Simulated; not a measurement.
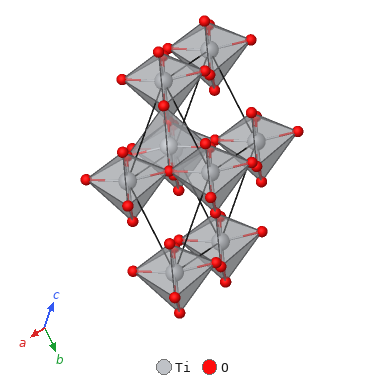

System: TiO₂, space group I4_1/amd (No. 141) (cell built by us, not taken from a database). The picture shows the cell.

Starting cell:
```
CELL_PARAMETERS angstrom
-1.85112 1.85112 4.94337
1.85112 -1.85112 4.94337
1.85112 1.85112 -4.94337
ATOMIC_POSITIONS crystal
Ti 0.75000 0.25000 0.50000
Ti 0.00000 0.00000 0.00000
O 0.54653 0.04653 0.50000
O 0.79653 0.79653 0.00000
O 0.20347 0.20347 0.00000
O 0.95347 0.45347 0.50000
```

How it was computed, with an electronic-structure code: Born effective charges by linear response at the zone centre, in units of the proton charge, Cartesian axes of the given cell; DFT, r2SCAN, plane waves, PAW. Level: r2SCAN, no spin polarisation.

- periodic directions: 3
- potentials: PAW
- wave cutoff: 500 eV
- k mesh: 8×8×8

Describe the result: the mean Born effective charge of each atom. The cases: Ti 1; Ti 2; O 1; O 2; O 3; O 4.

Ti 1 and Ti 2 share the largest size, 6.12 e, and the charges add up to 0.00 e. O 1, O 2, O 3 and O 4 are equally anisotropic; for O 1: its diagonal components run from −5.35 to −1.09 e.

| atom | mean Born effective charge (e) | Born charge xx (e) | Born charge zz (e) |
| --- | --- | --- | --- |
| Ti 1 | 6.12 | 6.442 | 5.48 |
| Ti 2 | 6.12 | 6.442 | 5.48 |
| O 1 | −3.06 | −1.095 | −2.74 |
| O 2 | −3.06 | −5.347 | −2.74 |
| O 3 | −3.06 | −1.095 | −2.74 |
| O 4 | −3.06 | −5.347 | −2.74 |

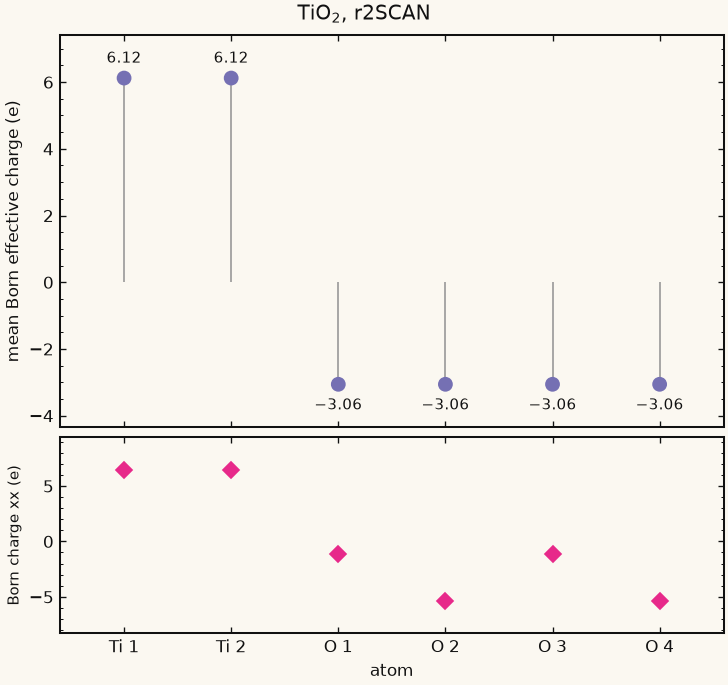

Note: empty bands loosely converged; reference bands not vouched for.

The run behind this (6 atoms in its input) took 1.7 min on one NVIDIA H100 GPU, with 2 threads of AMD EPYC 7R13 (Zen 3). The host was shared with other jobs. The program was a development build.
